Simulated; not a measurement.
Consider KCu4I.

Input

```
crystal:
  lattice:
    - [7.5607370535, -2.4316782536, 0.0]
    - [7.5607370535, 2.4316782536, 0.0]
    - [-1.1040275172, 0.0, 4.0640118296]
  atoms:
    - { symbol: K, position: [0.8784533449, 0.8784533449, 0.2142794361] }
    - { symbol: Cu, position: [0.3187996358, 0.8215828662, 0.9015469542] }
    - { symbol: Cu, position: [0.8215828662, 0.3187996358, 0.9015469542] }
    - { symbol: Cu, position: [0.1119295242, 0.1119295242, 0.4406212179] }
    - { symbol: Cu, position: [0.5775196682, 0.5775196682, 0.4084247515] }
    - { symbol: I, position: [0.2937062537, 0.2937062537, 0.6335968849] }
basis:
  ecutwfc: 420
kpoints:
  mp_grid: { grid: [8, 8, 8] }
hamiltonian:
  xc: pbe
scf:
  occupations: { method: gaussian, width: 0.1 }
output:
  forces: true
  stress: true
  eigenvalues: true
  write_density: true
  write_potential: true
  elf: true
  volumetric_format: npy
relax:
  adjacent_minimum: "off"
  f_tol: 0.01
  max_steps: 80
  cell: { stress_tol: 0.05 }
```

Launched as:

```sh
dft run input.yaml --threads 4 --pin off --max-ram 10240MiB --backend cpu --events-out ev --progress --plain --runs-dir out
```

Below, planes, directions and counts refer to the conventional cell (a = 15.32 Å, b = 4.82 Å, c = 4.25 Å, α = 90.00°, β = 105.87°, γ = 90.00°).

The fields are those of the relaxed geometry.

Space group Cm; a cell that goes back to a database of computed crystals (as listed there, or changed since), not necessarily the ambient phase; a generated structure, not necessarily the stable one; changed on purpose from its base cell (the structure that the rattled cell fell into); computed without spin polarisation.

All numbers below come from DFT PBE, scalar-relativistic, plane waves, PAW.

**Predict the valence pseudo-density and electron localisation function between the atoms.**

Cu–Cu (2.39 Å): ρ at the midpoint is about 0.36 e/Å³; the ELF is about 0.25 at the midpoint (no shared electron pair shows on this line).
Cu–I (2.66 Å): ρ at the midpoint is about 0.38 e/Å³, with its minimum of 0.34 e/Å³ about 1.2 Å from Cu; the ELF is about 0.50 at the midpoint.
Cu–Cu (2.43 Å): ρ is about 0.34 e/Å³ halfway; the ELF is about 0.25 at the midpoint; no localised pair shows between them.

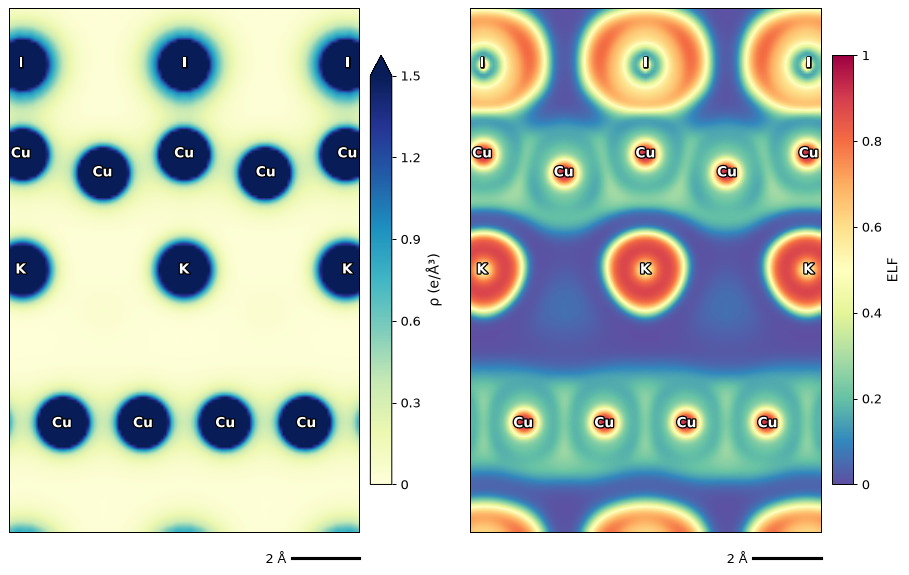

Computed valence pseudo-density and electron localisation function on the (101̄) plane of the conventional cell, in this order. 

The density is the valence pseudo-density of a PAW calculation; it isn't the true density close to the nuclei.

Run time: the PBE cell relaxation behind this (6 atoms in its input) took 5.1 min of wall time on 4 threads of Arm Neoverse V1, with a peak memory of 1.3 GiB. The host was shared, so the time is rough. The program was a development build.
